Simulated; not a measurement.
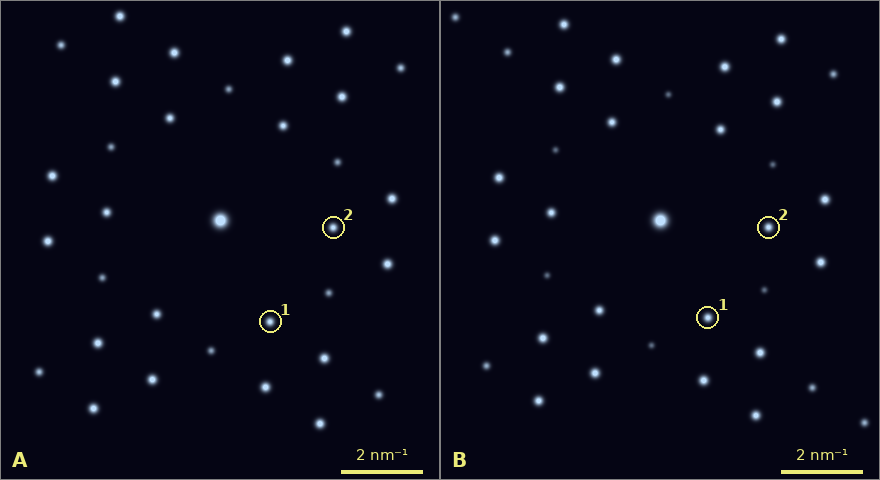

Kinematic electron diffraction patterns (120 kV, B = 0.5 Å², same scale) along [001] of the run's own cell, for the start and the end of one relaxation of Mg3Sb4 with DFT, PAW plane waves, r2scan. k mesh 6×6×6. The start is a generated model structure, and the relaxation ends in the nearest stationary point of its symmetry, not necessarily the ground state. Spot 1 is -2 1 0 and spot 2 is -1 -1 0 in both.

Start structure:

```yaml
crystal:
  lattice:
    - [-4.31881, 4.31881, 4.31881]
    - [4.31881, -4.31881, 4.31881]
    - [4.31881, 4.31881, -4.31881]
  atoms:
    - { symbol: Mg, position: [0.25000, 0.62500, 0.37500] }
    - { symbol: Mg, position: [0.37500, 0.25000, 0.62500] }
    - { symbol: Mg, position: [0.75000, 0.87500, 0.12500] }
    - { symbol: Mg, position: [0.12500, 0.75000, 0.87500] }
    - { symbol: Mg, position: [0.62500, 0.37500, 0.25000] }
    - { symbol: Mg, position: [0.87500, 0.12500, 0.75000] }
    - { symbol: Sb, position: [0.16660, 0.16660, 0.16660] }
    - { symbol: Sb, position: [0.83340, 0.50000, 0.00000] }
    - { symbol: Sb, position: [0.50000, 0.00000, 0.33340] }
    - { symbol: Sb, position: [0.00000, 0.83340, 0.50000] }
    - { symbol: Sb, position: [0.33340, 0.50000, 0.00000] }
    - { symbol: Sb, position: [0.66660, 0.66660, 0.66660] }
    - { symbol: Sb, position: [0.00000, 0.33340, 0.50000] }
    - { symbol: Sb, position: [0.50000, 0.00000, 0.83340] }
```

**Which pattern belongs to the start structure, and which to the relaxed one?**

A is the start: its cell gives d(1) = 3.526 Å, d(2) = 3.526 Å and an angle of 60.0°. B is the relaxed structure, with d(1) = 3.676 Å (+4.2 %), d(2) = 3.676 Å (+4.2 %) and 60.0°.

**Name reflections whose intensity changes strongly on relaxation.**

2 0 0 goes from 17 to 4.2 % of the strongest spot.

**What did the relaxation do to the structure and the energy?**

The volume changed by +13.2 % to 26.06 Å³ an atom; with the mean shift removed, the atoms moved by up to 0.11 Å relative to the cell (Sb most); the space group stayed I-43d (No. 220); the free energy fell by 53 meV an atom. Relaxed cell: a = 7.797 Å, b = 7.797 Å, c = 7.797 Å, α = 109.47°, β = 109.47°, γ = 109.47°.

Cost: the run behind this (14 atoms in its input) took 10 min of wall time on 2 threads of Arm Neoverse V1, with a peak memory of 1.8 GiB. Launch command: `dft run input.yaml --threads 2 --pin off --max-ram 2560MiB --backend cpu --events-out ev --progress --plain --runs-dir out`. The host was shared with other jobs. The program was a development build.
